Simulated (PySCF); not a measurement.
## Electronic structure of C$_{5}$H$_{9}$F$_{2}$ (SMILES FC[CH]CCCF) (doublet) in real space

Input file:

```
{"job": {"kind": "epr", "basis": "pcH-1"}, "charge": 0, "multiplicity": 2}
F      3.373218    -0.037289     0.506276
C      2.068565     0.301238     0.813215
C      1.152182    -0.046410    -0.285719
C     -0.036146     0.767677    -0.612956
C     -1.284887    -0.089653    -0.874511
C     -1.718554    -0.831540     0.381200
F     -2.113356     0.060840     1.350724
H      1.844809    -0.247232     1.746849
H      2.060891     1.376029     1.033696
H      1.389139    -0.910469    -0.882336
H     -0.244879     1.470299     0.196743
H      0.150894     1.361078    -1.520152
H     -2.102409     0.551831    -1.207380
H     -1.079211    -0.824618    -1.653400
H     -0.890984    -1.409129     0.806193
H     -2.576871    -1.483708     0.190148
```

Run with:

```sh
OMP_NUM_THREADS=1 python probes_run.py task.json out
```

Geometry: GFN2-xTB.

These are results of PySCF 2.14.0, density-fitted response routines, UKS B3LYP, pcH-1 on C F H, non-relativistic, mean-field spin-orbit, GIAO, not measurements.

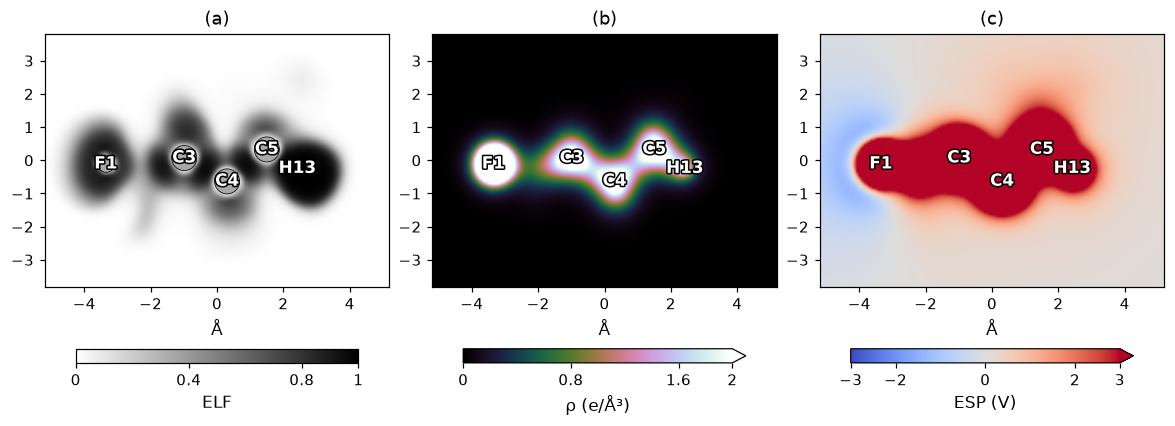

Figure 1. (a) electron localisation function; (b) electron density; (c) electrostatic potential on the plane of atoms C4, C5 and H13. Grey discs cover the atomic cores in the ELF map.

Q: What do the fields say about this system?

A: The plane passes through F, C and H nuclei.
C–C (1.48 Å): the density is about 1.8 e/Å³ at the midpoint; the ELF peaks at about 0.95 between the atoms: a shared electron pair.
C–H (1.09 Å): ρ at the midpoint is about 2 e/Å³; the ELF climbs to about 1 towards the hydrogen, as it does in any bond to H: a covalent bond by its length.
C–C (1.54 Å): the density is about 1.6 e/Å³ at the midpoint; the ELF peaks at about 0.95 between the atoms: a covalent bond.
The ELF also peaks beside F1, away from the bonds: non-bonding electrons, paired or unpaired.
In this plane, outside the dense part of the molecule, the potential is most negative (−1.3 V) near F1.

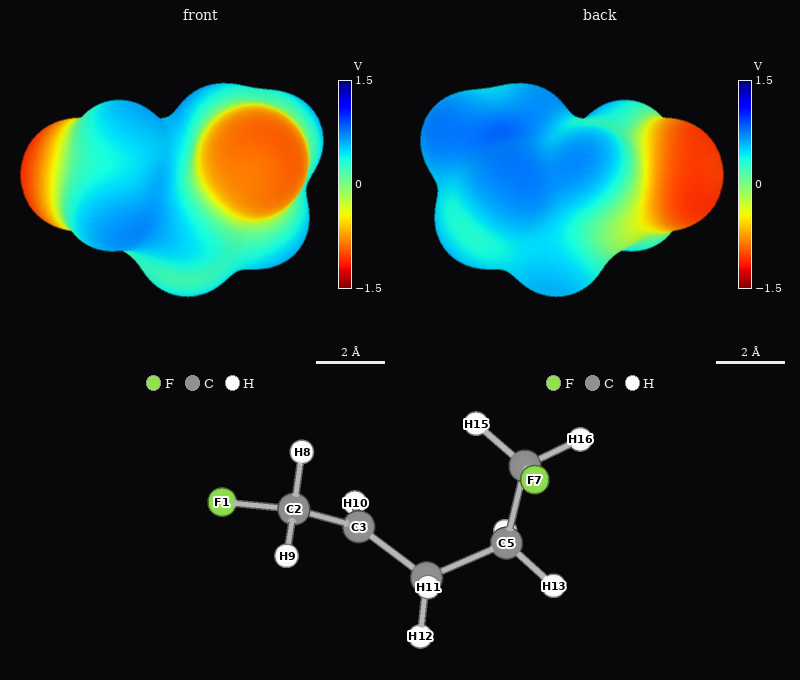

Figure 2. The electrostatic potential painted on the density surface at 0.001 e/bohr³, seen from the front and from behind; the colour scale runs from red (negative) to blue (positive). The bare structure is drawn below in the same view.

Q: Which sites attract a positive test charge, and which a negative one?

A: A positive charge is drawn to the negative regions and a negative charge to the positive ones. The most negative region (about −1.1 V, or −25 kcal/mol for a unit charge) lies over F1, the most positive (about +0.8 V, or +18 kcal/mol for a unit charge) over C6, H14 and H16.

Time and hardware: the PySCF run behind this (16 atoms in its input) took 80 s of wall time on one thread of AMD EPYC, with a peak memory of 0.97 GiB. The host was shared with other jobs, which can slow a run.
